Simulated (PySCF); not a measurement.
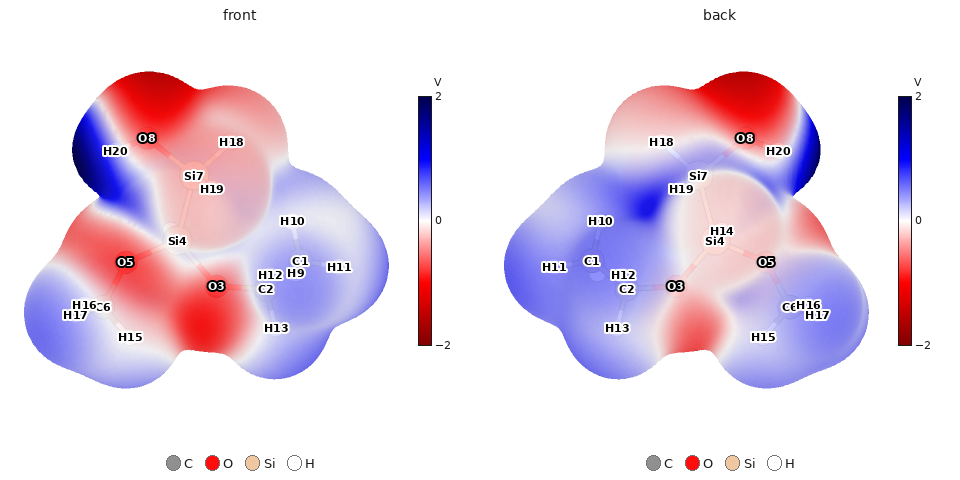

Figure 1: C3H12O3Si2. The electrostatic potential painted on the density surface at 0.001 e/bohr³, seen from the front and from behind; the colour scale runs from red (negative) to blue (positive).

Geometry: GFN2-xTB.

Theory: PBE0/6-31G*, SCF density, gas phase, non-relativistic (PySCF).

```xyz
20

C     2.6410   -0.5642   -0.0805
C     1.6461   -0.6249   -1.2316
O     0.3212   -0.6569   -0.7934
Si   -0.6079    0.5239   -0.1626
O    -2.0513   -0.1759    0.1075
C    -2.7967   -0.9707   -0.7693
Si    0.0091    1.2139    1.9227
O    -1.1515    2.0918    2.6513
H     2.4653   -1.3897    0.6039
H     2.5282    0.3680    0.4670
H     3.6543   -0.6332   -0.4670
H     1.7947    0.2348   -1.8962
H     1.8029   -1.5417   -1.8117
H    -0.7433    1.5455   -1.2258
H    -2.1560   -1.6990   -1.2676
H    -3.2813   -0.3492   -1.5259
H    -3.5590   -1.4923   -0.1890
H     1.1020    2.1924    1.8947
H     0.4338    0.1441    2.8459
H    -2.0567    1.7940    2.6581
```

Q: Describe the electrostatic potential map.

A: The most negative region (about −1.5 V) lies over O8, the most positive (about +1.9 V) over H20. O8 is a likely acceptor of a hydrogen bond.

Q: How polar is the molecule by this calculation?

A: Its dipole moment is 2.18 D.

Cost: the PBE0/6-31G* NMR shielding run behind this (20 atoms in its input) took 34 s of wall time on one thread of Arm Neoverse V1, with a peak memory of 0.78 GiB. The host was shared with other jobs, which can slow a run.
